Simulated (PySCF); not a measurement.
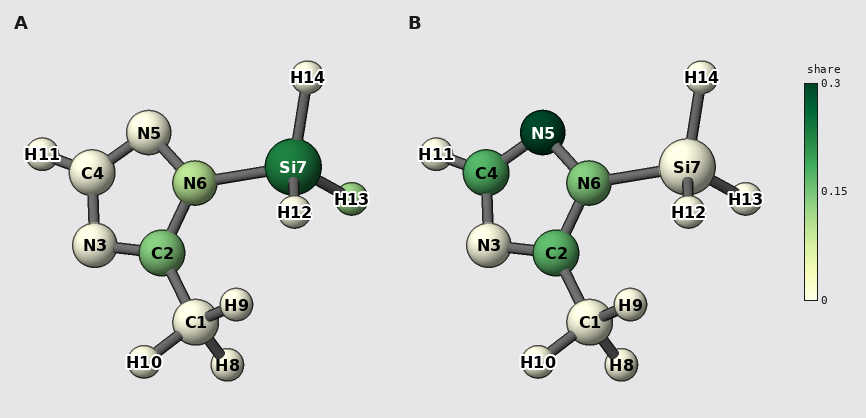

Each panel colours the atoms by their Löwdin share in one orbital (up to four of the largest shares; other atoms are shown as zero). Geometry: a distorted geometry made from a computed GFN2-xTB structure, not a minimum. Method: CAM-B3LYP/def2-SVPD (PySCF 2.14.0).

> The panels show the HOMO, LUMO, in some order. Which is which?

A: LUMO, 0.52 eV; Si7 0.23, C2 0.14, H13 0.12, N6 0.10
B: HOMO, −9.11 eV; N5 0.30, C4 0.17, C2 0.17, N6 0.14

Cost: the TDDFT CAM-B3LYP/def2-SVPD run behind this (14 atoms in its input) needed 41 s of wall time on one thread (processor not recorded).
